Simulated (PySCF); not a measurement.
**C$_{4}$H$_{6}$FN, SMILES `N=C1CCC1F`: what the electrons do**

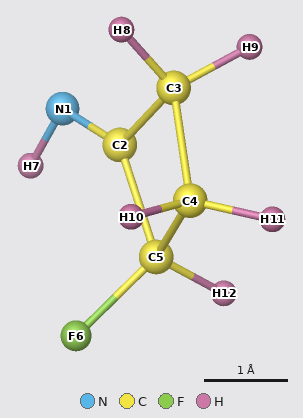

The molecule, with its atoms numbered as below. No frequency check shows the geometry to be a minimum.

Geometry (Å), atoms numbered from 1:

```
N1      -1.6701   -1.0868    0.0668
C2      -0.7895   -0.2208   -0.0905
C3      -0.8195    1.2689    0.1110
C4       0.7207    1.2754    0.0583
C5       0.7003   -0.1844   -0.4220
F6       1.4988   -1.0650    0.2671
H7      -1.3765   -2.0512   -0.0738
H8      -1.2802    1.5923    1.0414
H9      -1.2955    1.7942   -0.7148
H10      1.1779    1.3596    1.0412
H11      1.1825    1.9874   -0.6208
H12      0.9215   -0.3240   -1.4856
```

Part 1: Bonding charge

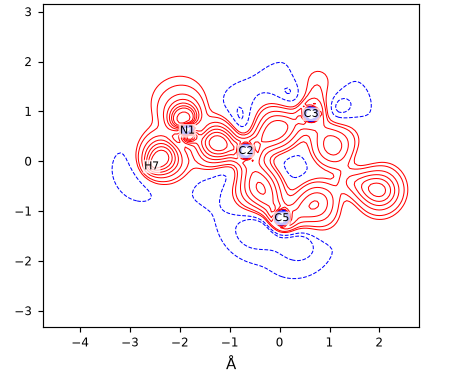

Deformation density (molecule less spherical, spin-averaged free atoms) in the plane of N1, C2, C3, C5 and H7; contours at ±0.05 to ±0.8 e/Å³; solid red lines: gain, dashed blue lines: loss.

Method: r2SCAN/aug-cc-pVDZ; geometry: GFN2-xTB; program: PySCF.

Q: How much density has each bond in this plane gained at its critical point, relative to the free atoms?

A: N1–H7: +0.81 e/Å³ at the bond critical point (bond length 1.02 Å). N1–C2: +0.63 e/Å³ at the bond critical point (bond length 1.25 Å). C2–C5: +0.51 e/Å³ at the bond critical point (bond length 1.53 Å). C2–C3: +0.49 e/Å³ at the bond critical point (bond length 1.50 Å). In all, 2.7 electrons gather in the regions of gain relative to the promolecule.

Part 2: Electrostatic potential

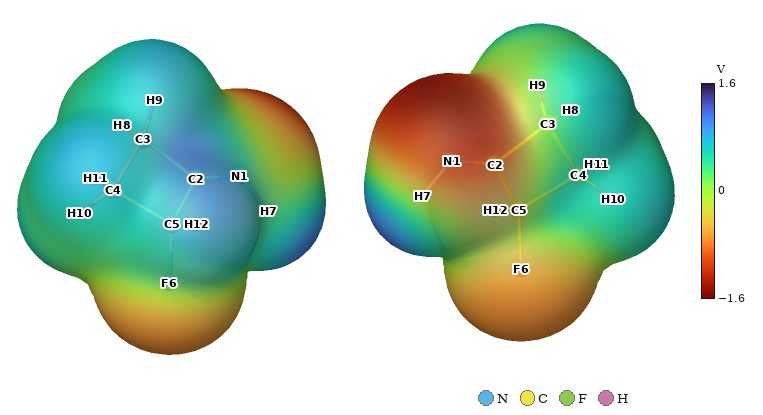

Electrostatic potential on the surface of electron density 0.001 a.u. (back view left, front view right).

Q: Where are the extremes of the potential on the surface?

A: Highest: 1.11 V, 1.3 Å from H7. Further maxima include 0.82 V, 1.3 Å from H11; 0.81 V, 1.3 Å from H9. Lowest: −1.55 V, 2.0 Å from N1. Further minima include −0.78 V, 1.6 Å from F6; −0.75 V, 1.7 Å from F6. The surface is sampled at points, so like sites can differ by a few per cent and only the strongest of them is named.

Q: What volume does the surface enclose, and what is the dipole moment?

A: About 112 Å³; the dipole moment is 2.1 D.

Part 3: Localised orbitals

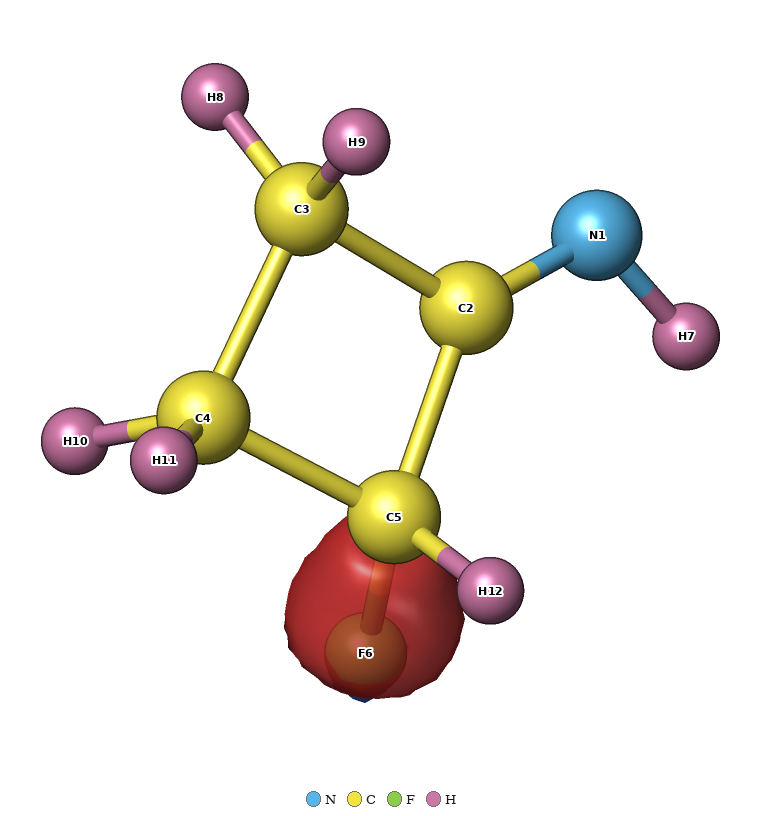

Intrinsic bond orbitals (IBO), occupied; each surface holds about 70 % of the orbital's density. Energies are diagonal elements of the Fock matrix.

Level of theory: B3LYP/def2-SVPD (PySCF), at a geometry from GFN2-xTB.

Q: What does this orbital represent?

A: σ bond F6–C5 (F6 70 %, C5 29 %; −23.6 eV).

The PySCF runs shown took 80 s and 26 s on 1 thread of Arm Neoverse V1, with other jobs on the host.
